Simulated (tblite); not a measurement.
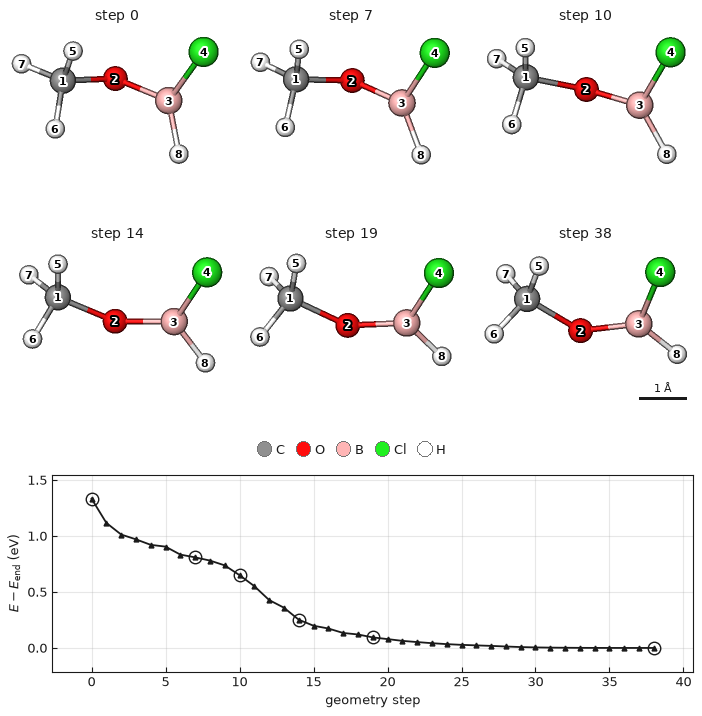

Frames of a relaxation of CH4BClO, marked on the history of the run. The picture is a ball-and-stick view, seen at a tilt.

Computed with GFN2-xTB geometry optimisation, gas phase (tblite). 

### Describe the path.

The atom that moves furthest after the best rigid fit is H8 (0.91 Å). By element the largest moves are H 0.91 Å, O 0.85 Å, Cl 0.25 Å, C 0.13 Å, B 0.12 Å. Among the contacts that change: O2–B3 1.478 → 1.315 Å, B3–Cl4 1.844 → 1.739 Å, C1–O2 1.390 → 1.413 Å, C1–H5 1.101 → 1.092 Å. Bond angles that change, for instance: C1–O2–B3 106.6° → 127.2°, O2–C1–H5 107.0° → 111.5°. Groups turn about O2–B3 by about 85°, C1–O2 by about 60°. Over 38 geometry steps the energy falls by 1.334 eV. From step 0 to 7: H8 moves most (0.20 Å), energy −0.524 eV. From step 7 to 10: H8 moves most (0.29 Å), energy −0.159 eV. From step 10 to 14: O2 moves most (0.35 Å), energy −0.398 eV. From step 14 to 19: H8 moves most (0.17 Å), energy −0.158 eV. From step 19 to 38: Cl4 moves most (0.28 Å), energy −0.094 eV.

```csv
step,"E − E(0), eV"
0,0.0000
1,-0.2165
2,-0.3206
3,-0.3635
4,-0.4128
5,-0.4287
6,-0.4999
7,-0.5244
8,-0.5531
9,-0.5961
10,-0.6835
11,-0.7816
13,-0.9740
14,-1.0810
16,-1.1598
17,-1.1997
19,-1.2394
20,-1.2544
22,-1.2810
23,-1.2911
25,-1.3059
26,-1.3106
28,-1.3206
29,-1.3256
31,-1.3307
32,-1.3319
34,-1.3332
35,-1.3334
37,-1.3335
38,-1.3336
```

The GFN2-xTB geometry optimisation behind this (8 atoms in its input) took 0.2 s of wall time on one thread of Arm Neoverse N1, with a peak memory of 0.18 GiB. The host was shared with other jobs.
